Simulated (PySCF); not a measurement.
# AlHF (SMILES [F][AlH]) at UCCSD(T)/def2-SVPD

Aim: the vertical doublet–quartet gap of AlHF at UCCSD(T)/def2-SVPD, from 2 runs. 

Program for the calculation: PySCF 2.14.0.

## (1) The system as given

AlHF: 3 atoms, total charge 0, spin state doublet. As SMILES, `[F][AlH]`. The coordinates come from a PBE0-D4/def2-TZVP relaxation.

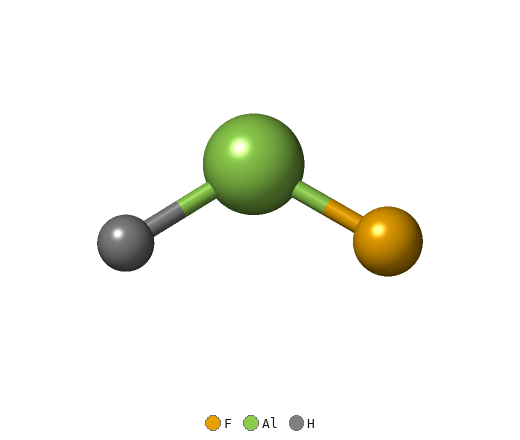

Viewed from a chosen angle; fluorine amber, aluminium green, hydrogen grey.

## (2) A single-point energy at UCCSD(T)/def2-SVPD

The input, run.py:

```python
# [F][AlH]
from pyscf import gto, scf, cc

mol = gto.Mole()
mol.atom = '''
F      0.907100     0.893200     0.585600
Al    -0.432500     0.318000    -0.199500
H     -0.485400    -1.276100    -0.399300
'''
mol.max_memory = 1860
mol.spin = 1
mol.charge = 0
mol.basis = 'def2-svpd'
mol.verbose = 3
mol.build()

hf = scf.UHF(mol)
hf.conv_tol = 1e-10
hf.kernel()
if not hf.converged:
    hf = hf.newton().run(hf.mo_coeff, hf.mo_occ)

mycc = cc.CCSD(hf, frozen=6)
mycc.kernel()
e_t = mycc.ccsd_t()
energy = mycc.e_tot + e_t
print('E = %.10f Eh' % energy)
```

Launch:

```console
$ OMP_NUM_THREADS=1 python run.py
```

Output:

```text
converged SCF energy = -341.822101145056  <S^2> = 0.75692489  2S+1 = 2.0069129
E(UCCSD) = -342.082199634063  E_corr = -0.2600984890070387
UCCSD(T) correction = -0.00532568289454872
E = -342.0875253170 Eh
```

Run time: 7.2 s. Hardware: 1 thread of Arm Neoverse V1, shared host; peak memory 0.36 GiB.

## (3) The quartet at the same level

The input, job.py:

```python
from pyscf import gto, scf, cc

molecule = gto.M(
    atom='''
F      1.714171     1.687903     1.106624
Al    -0.817307     0.600933    -0.377000
H     -0.917273    -2.411480    -0.754568
''',
    verbose=3,
    charge=0,
    spin=3,
    unit='bohr',
    basis='def2-svpd',
    max_memory=1860,
)

myscf = scf.UHF(molecule)
myscf.conv_tol = 1e-10
myscf.kernel()
if not myscf.converged:
    myscf = myscf.newton().run(myscf.mo_coeff, myscf.mo_occ)

mycc = cc.CCSD(myscf, frozen=6)
mycc.kernel()
e_t = mycc.ccsd_t()
e_final = mycc.e_tot + e_t
print('Final energy', e_final)
```

Launch:

```console
$ OMP_NUM_THREADS=1 python job.py
```

Output:

```text
WARN: HOMO 0.02136029388164 >= LUMO -0.462849845322933

converged SCF energy = -341.634950065094  <S^2> = 3.7506724  2S+1 = 4.0003362
E(UCCSD) = -341.8669930148007  E_corr = -0.2320429497069615
UCCSD(T) correction = -0.00523693316431539
Final energy -341.872229947965
```

Run time: 8.1 s. Hardware: 1 thread of Arm Neoverse V1, shared host; peak memory 0.36 GiB.

## (4) Summary of results

Level: UCCSD(T)/def2-SVPD, 6 core orbitals frozen.

```
                                                           quantity          value
                                              doublet: total energy  -342.08753 Eh
                      doublet: dipole moment (Hartree–Fock density)         1.82 D
doublet: HOMO energy (Hartree–Fock orbitals) (highest over α and β)       -8.88 eV
 doublet: LUMO energy (Hartree–Fock orbitals) (lowest over α and β)        0.48 eV
               doublet: correlation energy (6 core orbitals frozen)     -265.4 mEh
                                            doublet: (T) correction      -5.33 mEh
                         doublet: ⟨S²⟩ of the reference determinant          0.757
                                             doublet: T1 diagnostic          0.018
                                              quartet: total energy  -341.87223 Eh
                      quartet: dipole moment (Hartree–Fock density)         3.00 D
quartet: HOMO energy (Hartree–Fock orbitals) (highest over α and β)       -6.79 eV
 quartet: LUMO energy (Hartree–Fock orbitals) (lowest over α and β)       -3.12 eV
               quartet: correlation energy (6 core orbitals frozen)     -237.3 mEh
                                            quartet: (T) correction      -5.24 mEh
                         quartet: ⟨S²⟩ of the reference determinant          3.751
                                             quartet: T1 diagnostic          0.022
                   vertical energy of the quartet above the doublet       5.858 eV
```

In words: At this shape the quartet lies 5.86 eV (565 kJ/mol) above the doublet. The triples (doublet) make up 2.0 % of the correlation energy. Mulliken charges (quartet) of the mean-field density run from -0.63 on F1 to +0.53 on Al2; in a basis this large or diffuse they mean little. The triples (quartet) make up 2.2 % of the correlation energy.
